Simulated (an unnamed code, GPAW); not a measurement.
# Ballistic transport through a Ag chain with one P atom in line, from relaxation to T(E), part 2 of 4

How well does a Ag chain with one P atom in line conduct once its atoms have relaxed, and how much do cheaper levels lose?

GPAW 26.7.0 and the unnamed code; unnamed-code plane waves; relaxation of the junction with the lead ends held (the session's first sound run).

So far. Step 2 (Relaxation): The relaxation lowered the energy of the cell by 0.264 eV.

## Step 3: Plane waves, PBE

Plane waves give the reference curve, free of the bias of atom-centred orbitals.

This step: unnamed-code plane waves; Landauer transmission by layers, zero bias (unnamed code).

Input file input.yaml:

```yaml
crystal:
  lattice:
    - [9.0, 0.0, 0.0]
    - [0.0, 9.0, 0.0]
    - [0.0, 0.0, 39.2332]
  atoms:
    - { symbol: Ag, position: [0.5, 0.5, 0.0338998603] }
    - { symbol: Ag, position: [0.5, 0.5, 0.101699581] }
    - { symbol: Ag, position: [0.5, 0.5, 0.1694993016] }
    - { symbol: Ag, position: [0.5, 0.5, 0.2372990223] }
    - { symbol: Ag, position: [0.5, 0.5, 0.3050987429] }
    - { symbol: Ag, position: [0.4880067448, 0.517130218, 0.3760563819] }
    - { symbol: Ag, position: [0.5087329117, 0.4833735206, 0.4502401239] }
    - { symbol: P, position: [0.4261513454, 0.6030719651, 0.5002778783] }
    - { symbol: Ag, position: [0.5088142366, 0.4826569705, 0.550208887] }
    - { symbol: Ag, position: [0.4873718655, 0.5177814227, 0.6239879862] }
    - { symbol: Ag, position: [0.5, 0.5, 0.6949012571] }
    - { symbol: Ag, position: [0.5, 0.5, 0.7627009777] }
    - { symbol: Ag, position: [0.5, 0.5, 0.8305006984] }
    - { symbol: Ag, position: [0.5, 0.5, 0.898300419] }
    - { symbol: Ag, position: [0.5, 0.5, 0.9661001397] }
kpoints:
  mp_grid: { grid: [1, 1, 2] }
hamiltonian:
  xc: pbe
scf:
  occupations: { method: fermi_dirac, width: 0.1 }
output:
  transmission:
    leads: [[0, 1]]
    e_range: [-2, 2]
    de: 0.025
    kmesh: [1, 1]
    reduced_basis: true
  write_potential: true
  write_density: true
  volumetric_format: npy
  elf: true
```

Command:

```
$ dft run input.yaml --threads 4 --pin off --max-ram 8192MiB --backend cpu --events-out ev --progress --plain --runs-dir out
```

Numbers of over 12 decimals in the logs are rounded to 6 here.

The program printed:

```text
[...]
Crystal: 15 atoms, lattice volume = 3177.889 Å³
Basis set: ecut = 420 eV, 61999 PW (Γ)
Bands: 163, of which v1, the nominal top of the filled ones, is band 136 counted from 1 (135 counted from 0)
Symmetry: 1 space group operations
[...]
k-points: 2
[...]
SCF iter   1: F=—  HF=-107002.563158 eV  |F-HF|=—  |Δ(HF+E_count)|=         —  Δρ=1.28e-3  dr2=3.21e-1  ethr=1.77e-3  ⟨swp⟩=9.5  Hψ=1436  notcnv=0  defer=8
[...]
SCF iter  10: F=-107002.571152 eV  HF=-107002.571152 eV  |F-HF|=6.77e-9  |Δ(HF+E_count)|=   2.59e-7  Δρ=1.17e-6  dr2=7.16e-8  ethr=3.69e-11  ⟨swp⟩=16.5  Hψ=1685  notcnv=0
SCF 1 converged in 10 iterations: F = -107002.571152 eV  dr2 = 7.16e-8
[...]
transmission: 49 of 294 steps passed
transmission: 98 of 294 steps passed
[...]
transmission: 294 of 294 steps passed
WARN: The output density's exchange-correlation potential varies sharply where the density is thin. Do not read a vacuum level from v_tot or v_xc, or from such a field of the output density. On a cell that repeats whose density bears no net charge and no dipole along the vacuum's axis use v_es (v_loc + v_h of the components); under efield.dipole_correction with no amplitude use v_es + v_field, which holds any externa [...]
SCF converged after 10 iterations
Free energy (F): -107002.571152 eV
[...]
Internal energy: -107002.220961 eV  (E = F + TS)
E sigma→0 (E₀):  -107002.396057 eV
Entropy (-TS):   -0.350191 eV (-23.346 meV/atom)
Fermi energy:    -3.330524 eV
[...]
--- Band table (eV) ---
  k-point 0: bands = [... 132 lower, -3.9874, -3.7514, -3.4599, -3.3009, -3.2775, -2.7084, -2.4264, -1.6975, ... 23 higher]
  k-point 1: bands = [... 132 lower, -3.8938, -3.7497, -3.5529, -3.3008, -3.1225, -2.8962, -2.2213, -1.8955, ... 23 higher]
--- Transmission ---
  basis      : 717 plane waves across, 49 finite elements along
  points     : 1, standing for a mesh of 1 x 1
  filling    : by the input's occupations and mesh, since the crystals that have channels conduct as metals do. If one of these is a semiconductor, that mesh has misplaced its level
  energies   : 161 from -2.000000 to 2.000000 eV about the Fermi level, 0.025000 eV apart; the leads are filled to 0.000000 eV, and channels, transmission and decay are at 0.000000 eV
  crystal 0  : Ag1, at the sites [0, 1], period 2.6600 Å, over 26.60 Å; its Hamiltonian steps by up to 1.3 meV
    offset         : up to 0.0000 Å between an atom of the period and one for which it stands
    filled         : 12.9 meV over the level at which it is neutral
    channels       : 1.000000e0 a spin
    conductance    : 9.5655e13 S/m² at 300 K; may be off by some 0.0 % by where its bands' edges are placed, 0.0 % from the distance to neutral
  junction   : crystal 0 to crystal 0, 0.70 to 37.27 Å
    transmission   : 3.894860e-1 a spin
    error estimate : 2.924668e-5 a spin from the reduction of the transverse basis, at the most 3.012905e-4 at -0.825000 eV
    conductance    : 3.6917e13 S/m² at 300 K (3.6882e13 on every other energy)
    error estimate : 0.1 % from the energy spacing and 0.0 % from band edges of the leads and from resonances (wavevectors taken as independent; lower de), 0.0 % from the reduction of the transverse basis, 0.3 % from the steps of its leads' Hamiltonians or their offsets (lay more layers), 1.3 % from the distance to neutral
    resistance     : 1.6634e-2 Ω µm² beyond half of each lead's own
```

The job ended after 2.8 min (4 threads of Intel Xeon Platinum 8259CL at 2.50GHz (Skylake/Cascade Lake), shared host; peak memory 4.6 GiB; 7.2 min of CPU time).

Numbers from this step:

```
free energy                                             : -107002.5712 eV
lead level                                              : 0 eV from the Fermi level
transmission at the Fermi level (one spin)              : 0.3895
open channels of the lead at the Fermi level (one spin) : 1
step of the potential along the lead                    : 1.3 meV
offset of the lead                                      : 0 Å
filling of the lead less its bulk value, in size        : 12.9 meV
conductance                                             : 0.3859 G₀
```

One spin. Transmission, zone mean against energy, zero at the Fermi level:

| energy (eV) | transmission, zone mean |
| --- | --- |
| -2.0000 | 0.00157 |
| -1.7500 | 0 |
| -1.5000 | 0 |
| -1.2500 | 0 |
| -1.0000 | 0.200 |
| -0.7500 | 0.967 |
| -0.5000 | 0.0983 |
| -0.2500 | 0.177 |
| 0.0000 | 0.389 |
| 0.1500 | 0.411 |
| 0.2500 | 0.406 |
| 0.5000 | 0.381 |
| 0.7500 | 0.365 |
| 1.0000 | 0.351 |
| 1.2500 | 0.331 |
| 1.5000 | 0.300 |
| 1.7500 | 0.252 |
| 2.0000 | 0.182 |

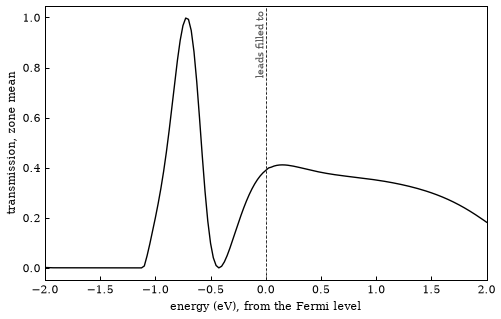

Transmission, zone mean, plotted against energy.

One spin. Open channels, zone mean against energy, zero at the Fermi level:

| energy (eV) | open channels, zone mean |
| --- | --- |
| -2.000 | 3 |
| -1.800 | 1 |
| -1.600 | 0 |
| -1.400 | 0 |
| -1.200 | 0 |
| -1.000 | 1 |
| -0.800 | 1 |
| -0.600 | 1 |
| -0.400 | 1 |
| -0.200 | 1 |
| 0.000 | 1 |
| 0.200 | 1 |
| 0.400 | 1 |
| 0.600 | 1 |
| 0.800 | 1 |
| 1.000 | 1 |
| 1.200 | 1 |
| 1.400 | 1 |
| 1.600 | 1 |
| 1.800 | 1 |
| 2.000 | 1 |

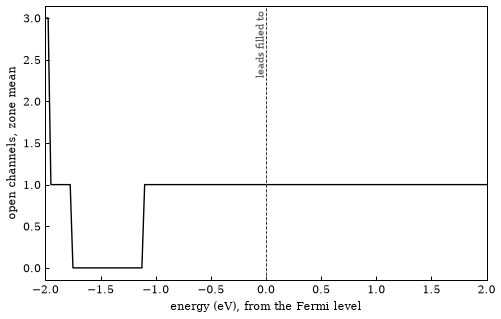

Open channels, zone mean, plotted against energy.

Crystal 0, spin -, k parallel (0, 0); distinct values, listed up to 1.5 1/Å. Table of Im kz of the slowest decaying states by energy, zero at the Fermi level:

| energy (eV) | decay 1 (Å⁻¹) | decay 2 (Å⁻¹) | decay 3 (Å⁻¹) | decay 4 (Å⁻¹) |
| --- | --- | --- | --- | --- |
| -2.000 | 0.584 | 0.774 | 1.34 | 1.35 |
| -1.500 | 0.250 | 0.313 | 0.383 | 0.974 |
| -1.000 | 0.416 | 0.430 | 1.09 | 1.09 |
| -0.500 | 0.472 | 0.553 | 1.18 | 1.18 |
| 0.000 | 0.500 | 0.646 | 1.12 | 1.17 |
| 0.500 | 0.507 | 0.718 | 1.05 | 1.12 |
| 1.000 | 0.494 | 0.775 | 0.987 | 1.08 |
| 1.500 | 0.463 | 0.821 | 0.915 | 1.03 |
| 2.000 | 0.407 | 0.837 | 0.858 | 0.979 |

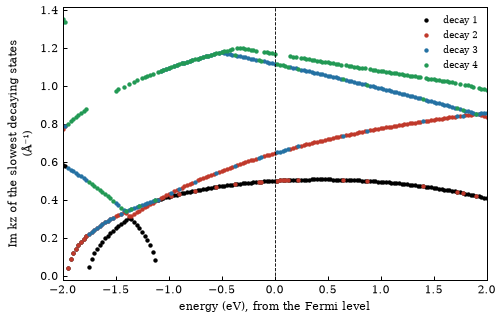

Im kz of the slowest decaying states, plotted against energy.

Crystal 0, spin -, k parallel (0, 0). Re kz of states that move upwards against energy, zero at the Fermi level:

| energy (eV) | channel 1 (Å⁻¹) | channel 2 (Å⁻¹) | channel 3 (Å⁻¹) |
| --- | --- | --- | --- |
| -2.000 | -0.105 | -0.105 | 0.940 |
| -1.800 | 1.08 | - | - |
| -1.600 | - | - | - |
| -1.400 | - | - | - |
| -1.200 | - | - | - |
| -1.000 | 0.194 | - | - |
| -0.800 | 0.327 | - | - |
| -0.600 | 0.416 | - | - |
| -0.400 | 0.485 | - | - |
| -0.200 | 0.544 | - | - |
| 0.000 | 0.594 | - | - |
| 0.200 | 0.638 | - | - |
| 0.400 | 0.678 | - | - |
| 0.600 | 0.715 | - | - |
| 0.800 | 0.748 | - | - |
| 1.000 | 0.780 | - | - |
| 1.200 | 0.810 | - | - |
| 1.400 | 0.838 | - | - |
| 1.600 | 0.865 | - | - |
| 1.800 | 0.891 | - | - |
| 2.000 | 0.916 | - | - |

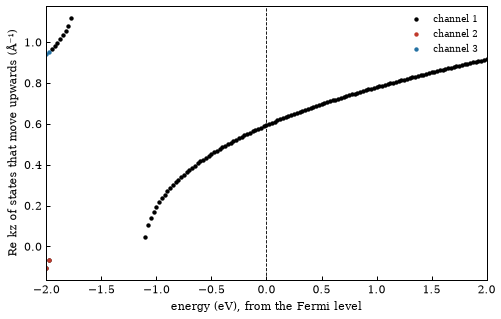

Re kz of states that move upwards, plotted against energy.

The electrostatic potential energy of an electron (with the applied field's), less the Fermi level, planar mean oscillates, so the rows of the table below give means over windows of 2.62 Å about each position, cut where the curve ends. Its maxima inside the range that stand out by 2 % of the span (Å: eV): 2.6: 4.84, 5.4: 4.82, 8.0: 4.84, 10.6: 4.81, 13.4: 4.86, 16.1: 4.78, 18.7: 4.55, 20.5: 4.54, 23.1: 4.78, 25.9: 4.86, 28.6: 4.81, 31.2: 4.84, 33.9: 4.82, 36.6: 4.84. Its first 14 minima: 1.3: 3.55, 3.9: 3.56, 6.7: 3.55, 9.3: 3.55, 11.9: 3.53, 14.8: 3.50, 17.6: 3.52, 19.6: 3.35, 21.7: 3.52, 24.4: 3.50, 27.3: 3.53, 29.9: 3.55, 32.5: 3.55, 35.3: 3.56.

The electrostatic potential energy of an electron (with the applied field's), less the Fermi level, planar mean by z; means over each step:

| z (Å) | electrostatic potential energy of an electron (with the applied field's), less the Fermi level, planar mean (eV) |
| --- | --- |
| 1.31 | 4.21 |
| 3.93 | 4.21 |
| 6.55 | 4.21 |
| 9.17 | 4.21 |
| 11.79 | 4.19 |
| 14.41 | 4.18 |
| 17.03 | 4.19 |
| 19.65 | 4.07 |
| 22.27 | 4.20 |
| 24.89 | 4.18 |
| 27.51 | 4.19 |
| 30.13 | 4.21 |
| 32.75 | 4.21 |
| 35.37 | 4.21 |
| 37.99 | 4.16 |

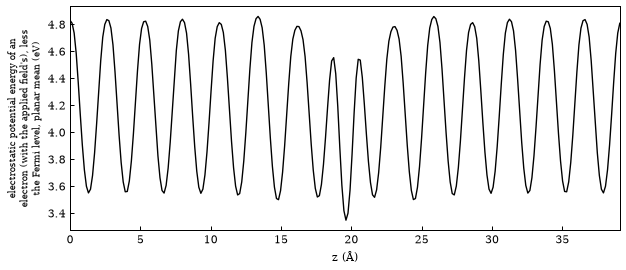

Electrostatic potential energy of an electron (with the applied field's), less the Fermi level, planar mean, plotted against z.

The valence density, planar mean oscillates, so the rows of the table below give means over windows of 2.76 Å about each position, cut where the curve ends. Its first 14 maxima inside the range that stand out by 2 % of the span (Å: e/Å³): 1.3: 0.235, 3.9: 0.231, 6.7: 0.234, 9.3: 0.235, 11.9: 0.233, 14.8: 0.231, 17.7: 0.233, 19.3: 0.0344, 21.7: 0.232, 24.4: 0.231, 27.3: 0.233, 29.9: 0.235, 32.5: 0.234, 35.3: 0.231. Its minima: 2.6: 0.0113, 5.4: 0.0113, 8.0: 0.0113, 10.6: 0.0112, 13.4: 0.00977, 16.3: 0.00775, 18.7: 0.0288, 20.5: 0.0290, 23.0: 0.00795, 25.9: 0.00979, 28.6: 0.0112, 31.2: 0.0113, 33.9: 0.0113, 36.6: 0.0113.

The valence density, planar mean by z; means over each step:

| z (Å) | valence density, planar mean (e/Å³) |
| --- | --- |
| 1.38 | 0.0854 |
| 4.14 | 0.0854 |
| 6.90 | 0.0855 |
| 9.66 | 0.0856 |
| 12.42 | 0.0849 |
| 15.18 | 0.0842 |
| 17.94 | 0.0912 |
| 20.70 | 0.0900 |
| 23.46 | 0.0786 |
| 26.22 | 0.0838 |
| 28.98 | 0.0900 |
| 31.74 | 0.0888 |
| 34.50 | 0.0877 |
| 37.26 | 0.0868 |

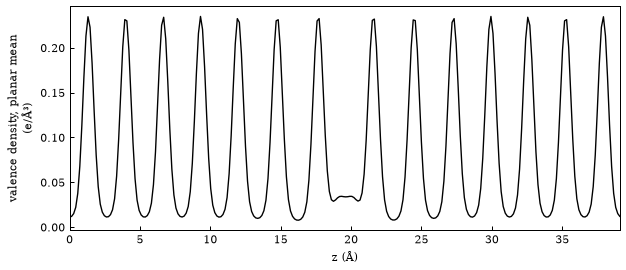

Valence density, planar mean, plotted against z.

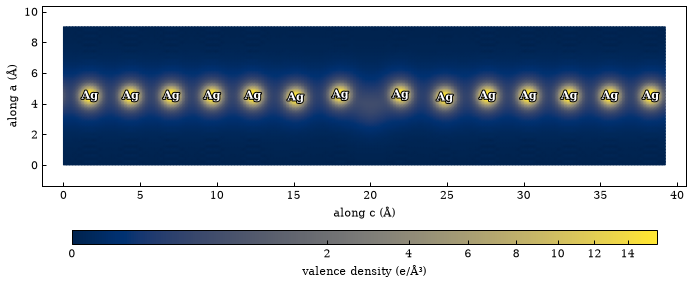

Valence density in the ca plane at fractional y = 0.500, with atoms of Ag within 0.2 Å of it. It is the smooth field of the valence electrons, not physical close to the nuclei. The colour scale is stretched toward low values.

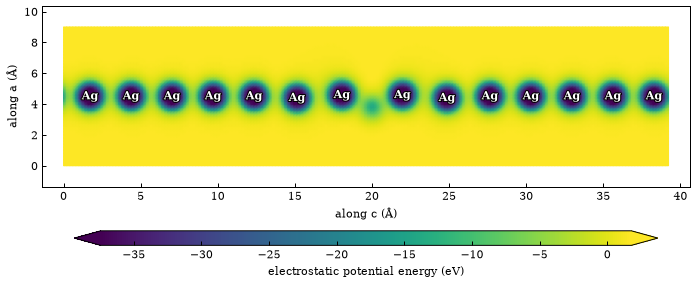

Electrostatic potential energy in the ca plane at fractional y = 0.500, with atoms of Ag within 0.2 Å of it. With pseudopotentials it is smooth inside the atoms' cores, unlike the true potential.

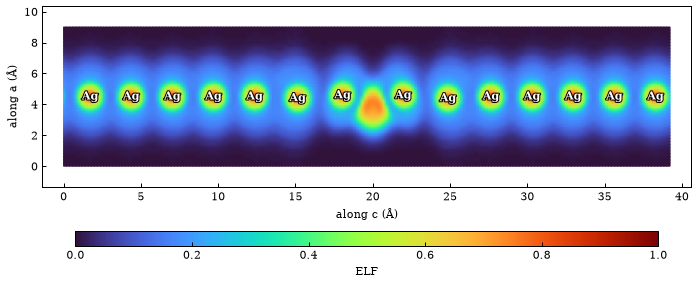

ELF in the ca plane at fractional y = 0.500, with atoms of Ag within 0.2 Å of it. It is the smooth field of the valence electrons, not physical close to the nuclei.

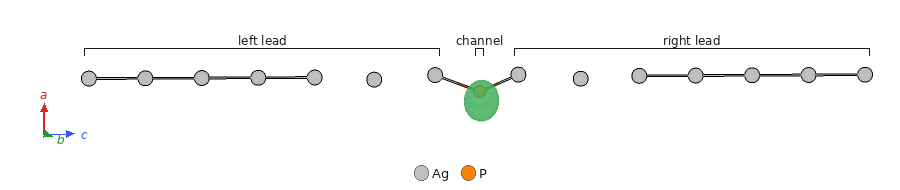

Surface of ELF = 0.85.

T at the Fermi level is 0.389 of 1 open channels a spin.

(Continued in part 3 of 4.)

[Logs are printed without paths, hosts, clocks, repeated set-up lines and the standing remarks that a program may print on its own settings, such as how far it seeks lower states.]

[Hosts, paths, dates, database ids (printed as entryN), source tags and the programs' standing remarks are cut or masked in the printed files.]
